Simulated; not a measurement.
# What other settings do to the phonons of Sr2PH (built on the sites of a database entry of Sr2HN)

Which inputs matter for the phonons of Sr2PH (built on the sites of a database entry of Sr2HN), and which break the run?

Method: DFT PBEsol, scalar-relativistic, plane waves, PAW.

The structure was built from a prototype and need not be the compound's stable phase.

**1. Starting point**

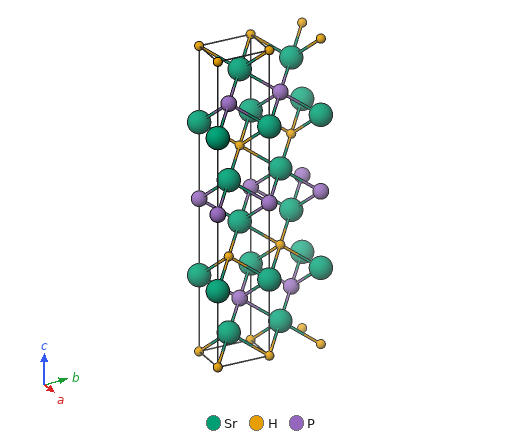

The cell as given, slightly off an axis (strontium teal, hydrogen orange, phosphorus purple). 1×2×1 cells are drawn. This picture shows the conventional cell, with its axes. Bonds to atoms that aren't drawn are left out. Some periodic images of atoms are drawn too.

**2. Modes at Γ**

The cell comes from relaxations at this level that are not shown. The zone centre comes first: it holds the modes that light can see, as far as symmetry allows. The response to a homogeneous field gives the Born charges and the dielectric tensor, and its change with displacement the Raman tensors.

Contents of input.yaml:

```yaml
crystal:
  lattice:
    - [2.1683156486, 1.2518776234, 6.2345520272]
    - [-2.1683156486, 1.2518776234, 6.2345520272]
    - [0.0, -2.5037552468, 6.2345520272]
  atoms:
    - { symbol: Sr, position: [0.7505252743, 0.7505252743, 0.7505252743] }
    - { symbol: Sr, position: [0.2494747257, 0.2494747257, 0.2494747257] }
    - { symbol: H, position: [0.0, 0.0, 0.0] }
    - { symbol: P, position: [0.5, 0.5, 0.5] }
kpoints:
  mp_grid: { grid: [9, 9, 9] }
hamiltonian:
  xc: pbesol
scf:
  occupations: { method: fixed }
output:
  eigenvalues: true
phonons:
  method: dfpt
  dielectric: true
  rigid_motions: translations
  raman: true
```

Launch:

```console
> dft run input.yaml --threads 8 --pin off --max-ram 14336MiB --backend cpu --events-out ev --progress --plain --runs-dir out
```

Numbers of over 12 decimals in the logs are rounded to 6 here.

The program printed:

```text
Engine: dft, x86_64-unknown-linux-gnu
Pseudopotentials: kind: paw
Pseudopotential: Sr, paw, valence charge 10, recommended cutoff 420 eV (normal), Sr.paw
Pseudopotential: H, paw, valence charge 1, recommended cutoff 420 eV (normal), H.paw
Pseudopotential: P, paw, valence charge 5, recommended cutoff 420 eV (normal), P.paw
Functional definition: PBEsol
  exchange = pbesol_x
  correlation = pbesol_c
Crystal: 4 atoms, lattice volume = 101.541 Å³
Basis set: ecut = 420 eV, 2019 PW (Γ), exchange–correlation on 90×90×90 points (8 copies of the dense FFT grid, shifted against one another)
Bands: 17, of which v1, the nominal top of the filled ones, is band 13 counted from 1 (12 counted from 0)
Symmetry: 12 space group operations
k-points: 205 of 729 (irreducible under 2 space group operations, time reversal used)
Non-local potential: Sr, projectors of the file, l = 0: 3, l = 1: 2, l = 2: 2
Non-local potential: H, projectors of the file, l = 0: 2, l = 1: 1
Non-local potential: P, projectors of the file, l = 0: 2, l = 1: 2, l = 2: 2
PAW form: soft (Blöchl's): semilocal exchange-correlation on the pseudo side does not see the compensation charge
PAW frozen core: Sr, regenerated for the run's functional, and the local potential with it (the file was generated under x = pbe(κ = 0.804, μ = 0.219515), c = pbe(β = 0.066725))
PAW frozen core: P, regenerated for the run's functional, and the local potential with it (the file was generated under x = pbe(κ = 0.804, μ = 0.219515), c = pbe(β = 0.066725))
PAW one-centre angular grid: Sr, 110 points (default); XC on 64 Gauss nodes
PAW one-centre angular grid: H, 110 points (default); XC on 64 Gauss nodes
PAW one-centre angular grid: P, 110 points (default); XC on 64 Gauss nodes
Initial density: superposition of atomic densities (neutral atoms: chi_scale 0, normalization atom), corrected by the library's trained network
Initial wavefunctions: pseudopotential atomic-orbital guess
Functional: x = pbesol(κ = 0.804, μ = 0.123457), c = pbesol(β = 0.046)
SCF iter   1: F=—  HF=-7743.366375 eV  |F-HF|=—  |Δ(HF+E_count)|=         —  Δρ=4.78e-3  dr2=3.47e-2  ethr=1.77e-3  ⟨swp⟩=6.4  Hψ=19085  notcnv=0  defer=315
preconditioner: auto → Resta (q_TF=auto, 2.174 Å⁻¹)  ε∞=2.7  [insulator: Δε(μ)=1.294 eV  Ē_g=13.208 eV  n_scr=22 (ndim 8)  ℏωp=17.3 eV  f_vac=0.000  ε∞_Penn≈2.7]
SCF iter   2: F=—  HF=-7743.357731 eV  |F-HF|=—  |Δ(HF+E_count)|=   8.64e-3  Δρ=1.73e-3  dr2=3.92e-3  ethr=1.33e-4  ⟨swp⟩=2.6  Hψ=6961  notcnv=0  defer=408
SCF iter   3: F=—  HF=-7743.357067 eV  |F-HF|=—  |Δ(HF+E_count)|=   6.65e-4  Δρ=4.27e-4  dr2=2.55e-4  ethr=1.51e-5  ⟨swp⟩=2.1  Hψ=4749  notcnv=0  defer=409
SCF iter   4: F=—  HF=-7743.357096 eV  |F-HF|=—  |Δ(HF+E_count)|=   2.93e-5  Δρ=1.33e-4  dr2=1.87e-5  ethr=9.80e-7  ⟨swp⟩=2.8  Hψ=5685  notcnv=0  defer=407
SCF iter   5: F=—  HF=-7743.357102 eV  |F-HF|=—  |Δ(HF+E_count)|=   5.68e-6  Δρ=1.85e-5  dr2=3.14e-7  ethr=7.21e-8  ⟨swp⟩=2.1  Hψ=4464  notcnv=0  defer=396
SCF iter   6: F=—  HF=-7743.356913 eV  |F-HF|=—  |Δ(HF+E_count)|=   1.88e-4  Δρ=4.64e-6  dr2=2.52e-8  ethr=1.21e-9  ⟨swp⟩=2.4  Hψ=6537  notcnv=0  defer=390
SCF iter   7: F=—  HF=-7743.356913 eV  |F-HF|=—  |Δ(HF+E_count)|=   1.34e-8  Δρ=1.60e-6  dr2=4.81e-9  ethr=9.71e-11  ⟨swp⟩=2.4  Hψ=5974  notcnv=0  defer=381
SCF iter   8: F=-7743.356913 eV  HF=-7743.356913 eV  |F-HF|=4.64e-11  |Δ(HF+E_count)|=  2.01e-10  Δρ=2.34e-7  dr2=4.72e-11  ethr=1.00e-12  ⟨swp⟩=15.2  Hψ=38609  notcnv=0
SCF 1 converged in 8 iterations: F = -7743.356913 eV  dr2 = 4.72e-11
  greatest PAW one-centre occupation: 0.987 electrons in one spin orbital (limit 2), on the Sr atom at site 1 (counted from 0), in its partial waves of l = 0
NSCF: frozen V_eff on 10 k-points
DFPT response loops at Γ: preconditioner auto → Resta (q_TF=auto, 2.174 Å⁻¹)  ε∞=6.6 (no band partly filled); β = 1.00, the filter's whole step (`scf.mixing.beta` (0.50) is not read by the response loops at its default; to damp them type it under 1.00, their step now; it binds the ground state too); Broyden in place of MSR1
── the response to a field inside a basis, on 10×10×10 k-points: an SCF that follows is theirs, and a resumed run solves both again ──
Bands: 14, of which v1, the nominal top of the filled ones, is band 13 counted from 1 (12 counted from 0)
k-points: 110
Initial density: handed on by an earlier stage of this run
Initial wavefunctions: pseudopotential atomic-orbital guess (no wavefunctions were taken with the density)
Eigensolver: Dense (110 Hₖ)
SCF iter   1: F=—  HF=-7743.353538 eV  |F-HF|=—  |Δ(HF+E_count)|=         —  Δρ=7.54e-5  dr2=1.41e-6  ethr=1.00e-1
preconditioner: auto → Resta (q_TF=auto, 2.174 Å⁻¹)  ε∞=3.1  [insulator: Δε(μ)=1.317 eV  Ē_g=12.024 eV  n_scr=22 (ndim 8)  ℏωp=17.3 eV  f_vac=0.000  ε∞_Penn≈3.1]
SCF iter   2: F=—  HF=-7743.353540 eV  |F-HF|=—  |Δ(HF+E_count)|=   1.58e-6  Δρ=3.93e-5  dr2=3.92e-7  ethr=5.43e-9
SCF iter   3: F=—  HF=-7743.353541 eV  |F-HF|=—  |Δ(HF+E_count)|=   7.10e-7  Δρ=3.02e-6  dr2=7.87e-9  ethr=1.51e-9
SCF iter   4: F=—  HF=-7743.353541 eV  |F-HF|=—  |Δ(HF+E_count)|=   4.30e-9  Δρ=7.24e-7  dr2=7.88e-10  ethr=3.03e-11
SCF iter   5: F=-7743.353541 eV  HF=-7743.353541 eV  |F-HF|=2.36e-11  |Δ(HF+E_count)|=  2.27e-11  Δρ=2.09e-7  dr2=4.22e-11  ethr=3.03e-12
SCF 1 converged in 5 iterations: F = -7743.353541 eV  dr2 = 4.22e-11
DFPT response loops at Γ: preconditioner auto → Resta (q_TF=auto, 2.174 Å⁻¹)  ε∞=6.7 (no band partly filled); β = 1.00, the filter's whole step (`scf.mixing.beta` (0.50) is not read by the response loops at its default; to damp them type it under 1.00, their step now; it binds the ground state too); Broyden in place of MSR1
DFPT response loops at Γ: mixed as the last ones told, above
SCF converged after 8 iterations
Free energy (F): -7743.356913 eV
Harris-Foulkes:  -7743.356913 eV  (|F-HF|=4.64e-11)
Internal energy: -7743.356913 eV  (E = F + TS)
E sigma→0 (E₀):  -7743.356913 eV
Fermi energy:    5.715911 eV
--- Per-component energies (eV) ---
  E_band       = -208.607584
  E_kinetic    = 573.399418
  E_local      = -1459.667166  (includes V_loc(G=0)·N_el)
  E_nonlocal   = 442.296135
  E_hartree    = 361.082269
  E_xc         = -413.324331
  E_vxc        = -395.439909  (∫ρ·V_xc dr)
  E_paw        = -5843.536491  (= ΣΔE_a)
  E_vpaw       = -91.359574  (= ΣTr[D̂ρ^β])
  E_aug_tail   = -0.001015  (compensation charges beyond the density's cutoff)
  E_ewald      = -1403.920523
  E_core_change = 0.314791  (= ΣΔE_core)
  E_smearing   = -0.000000  (= −TS)
  E_closure    = -0.000000  (closes the sum)
  Σ components = -7743.356913   (vs F -7743.356913, Δ=0.00e0)
--- Band table (eV; the first three rows and the last of 205) ---
  k-point 0: bands = [... 9 lower, 2.8822, 4.1121, 5.6128, 5.6128, 9.0507, 9.0507, 9.8493, 10.5710]
  k-point 1: bands = [... 9 lower, 2.8359, 4.2518, 5.5755, 5.6246, 8.7963, 9.1149, 9.4000, 10.0167]
  k-point 2: bands = [... 9 lower, 2.8286, 4.5524, 5.3682, 5.6456, 8.1906, 8.5802, 9.3085, 9.9584]
  k-point 204: bands = [... 9 lower, 2.2718, 5.4624, 5.5132, 5.7118, 8.2689, 8.6442, 9.4399, 9.6317]
--- Phonons (Γ-DFPT): 6 representative perturbations + reference, on 205 of 729 k-points (Σ response iterations 19) ---
  k mesh reduced under 2 symmetry operations, with k and −k counted as one. Each operation leaves every solved perturbation unchanged. A smaller set is not considered because the run solves the response to a homogeneous field
  ASR residual: 3.610e-4 → 0.000e0 eV/Å²; symmetrization residual: 5.085e-7 eV/Å²
  ASR residual per site (eV/Å²): 3.61e-4 3.61e-4 1.51e-4 3.45e-5
  Γ frequencies (cm⁻¹): 0.00 0.00 0.00 107.65 107.65 158.67 206.18 206.18 211.64 321.65 321.65 561.52
  ε∞ (high-frequency dielectric tensor):
        6.743118     0.000000     0.000000
        0.000000     6.743118     0.000000
        0.000000     0.000000     6.747440
  ε⁰ (static dielectric tensor: ions relaxed, cell fixed):
       25.434352     0.000000     0.000000
        0.000000    25.434352    -0.000000
        0.000000    -0.000000    15.952266
  ε⁰ − ε∞ (ionic part):
       18.691234     0.000000     0.000000
        0.000000    18.691234    -0.000000
        0.000000    -0.000000     9.204826
  softest optical mode at Γ: 107.65 cm⁻¹; the repairs (sum rule, projections) moved no ω² at Γ by more than (6.52 cm⁻¹)²
  Born effective charges Z* (e; rows j = field, columns β = displacement):
    site 0:
         2.34472    0.00000   -0.00000
         0.00000    2.34472   -0.00000
        -0.00000   -0.00000    2.02107
    site 1:
         2.34472    0.00000   -0.00000
         0.00000    2.34472   -0.00000
         0.00000   -0.00000    2.02107
    site 2:
        -1.32011    0.00000   -0.00000
         0.00000   -1.32011   -0.00000
         0.00000    0.00000   -1.39942
    site 3:
        -3.36933    0.00000    0.00000
        -0.00000   -3.36933    0.00000
         0.00000    0.00000   -2.64271
  Z* charge neutrality: 5.827e-4 e pre-enforcement
  solved inside a basis spanned on kpoints, on 10×10×10 k-points transformed towards the longest dipole: ε∞ is read to err by 1.9e-2, Z* by 1.1e-2 e (field_mesh: kpoints solves on kpoints); Z* is corrected for what the basis lacks
  Raman tensors (in the event stream and the table raman_tensors.tsv): an entry may err by 4.8e-1 Å², one of the second-order susceptibility by 1.1e-19 pm/V (basis, points and sum rule); their sum over the sites missed zero by 2.132e-14 Å² ahead of its enforcement
  optical modes at Γ without the LO–TO term, one row a degenerate level:
      ω (cm⁻¹)  modes    IR ((D/Å)²/amu)  static Raman (Å⁴/amu)  depolarisation
        107.65      2             0.0000                22.6275           0.750
        158.67      1             0.0000               706.6333           0.031
        206.18      2            56.9470                 0.0000               —
        211.64      1            14.2394                 0.0000               —
        321.65      2            45.5268                 0.0000               —
        561.52      1            37.9365                 0.0000               —
  optical modes at Γ + LO–TO along q̂ = [1.0000, 0.0000, 0.0000]:
      ω (cm⁻¹)  modes    IR ((D/Å)²/amu)  static Raman (Å⁴/amu)  depolarisation
        107.65      2             0.0000                22.6275           0.750
        158.67      1             0.0000               706.6333           0.031
        206.18      1            28.4735                 0.0000               —
        211.64      1            14.2394                 0.0000               —
        265.70      1             1.8027                 0.0000               —
        321.65      1            22.7634                 0.0000               —
        484.74      1            49.4342                 0.0000               —
        561.52      1            37.9365                 0.0000               —
  optical modes at Γ + LO–TO along q̂ = [0.0000, 1.0000, 0.0000]:
      ω (cm⁻¹)  modes    IR ((D/Å)²/amu)  static Raman (Å⁴/amu)  depolarisation
        107.65      2             0.0000                22.6275           0.750
        158.67      1             0.0000               706.6333           0.031
        206.18      1            28.4735                 0.0000               —
        211.64      1            14.2394                 0.0000               —
        265.70      1             1.8027                 0.0000               —
        321.65      1            22.7634                 0.0000               —
        484.74      1            49.4342                 0.0000               —
        561.52      1            37.9365                 0.0000               —
  optical modes at Γ + LO–TO along q̂ = [0.0000, 0.0000, 1.0000]:
      ω (cm⁻¹)  modes    IR ((D/Å)²/amu)  static Raman (Å⁴/amu)  depolarisation
        107.65      2             0.0000                22.6275           0.750
        158.67      1             0.0000               706.6333           0.031
        206.18      2            56.9470                 0.0000               —
        273.00      1             6.1593                 0.0000               —
        321.65      2            45.5268                 0.0000               —
        669.32      1            46.0166                 0.0000               —
```

Elapsed: 71 s, on 8 threads of AMD EPYC 9R45, shared host; peak memory 2.2 GiB; 8.6 min of CPU time.

Reading the cycles: dr2 is the Hartree energy of the density residual (eV), the measure of convergence; HF is the Harris–Foulkes estimate of the energy, which meets the free energy F at convergence.

Numbers from this step:

```yaml
gap_on_the_k_mesh: 1.368 eV
volume_per_atom: 25.39 Å³
sum_rule_residual_before_enforcement: 3.61e-4 eV/Å²
miss_of_the_charge_sum_rule: 5.83e-4 e
estimated_error_of_the_dielectric_tensor: 0.01932
estimated_error_of_the_born_charges: 0.01140 e
point_group: -3m
highest_optical_mode_at_the_zone_centre_no_lo_to_term: 561.5 cm⁻¹
lowest_optical_zone_centre_mode: 107.7 cm⁻¹
mean_high_frequency_dielectric_constant: 6.745
largest_born_charge_third_of_the_trace: -3.127 e
mean_static_dielectric_constant: 22.27
top_of_the_zone_centre_spectrum_with_the_field: 669.3 cm⁻¹
```

Without the LO-TO term. Patterns of degenerate modes are one choice out of their space. The modes at Γ (shares of kinetic energy by element, %):

```csv
mode,frequency (cm⁻¹),symmetry,Sr %,H %,P %
1,0.0,acoustic,85,0,15
2,0.0,acoustic,85,0,15
3,0.0,acoustic,85,0,15
4,107.7,Eg,100,0,0
5,107.7,Eg,100,0,0
6,158.7,A1g,100,0,0
7,206.2,Eu,15,12,73
8,206.2,Eu,15,12,73
9,211.6,A2u,15,3,82
10,321.6,Eu,1,87,12
11,321.6,Eu,1,87,12
12,561.5,A2u,0,97,3
```

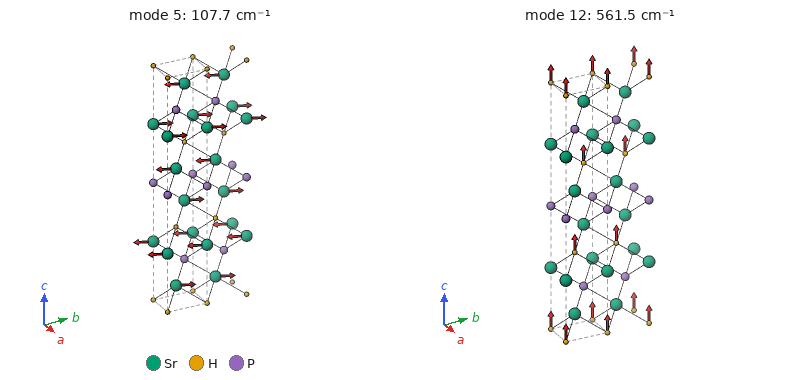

Displacement patterns of modes 5 and 12 at Γ; arrows are exaggerated. Bonds to atoms that aren't drawn are left out. 1×2×1 conventional cells are drawn. Some periodic images of atoms are drawn too.

Before it was imposed, the acoustic sum rule was missed by 3.6e-4 eV/Å² and the charge sum rule by 5.8e-4 e. Small misses are needed for a sound result but don't prove that mesh and cutoff are converged. The lowest optical mode is real, 108 cm⁻¹.

(Continued in part 2 of 2.)

[Logs are printed without paths, hosts, clocks, repeated set-up lines and the standing remarks that a program may print on its own settings, such as how far it seeks lower states.]

[Hosts, paths, dates, database ids (printed as entryN), source tags and the programs' standing remarks are cut or masked in the printed files.]
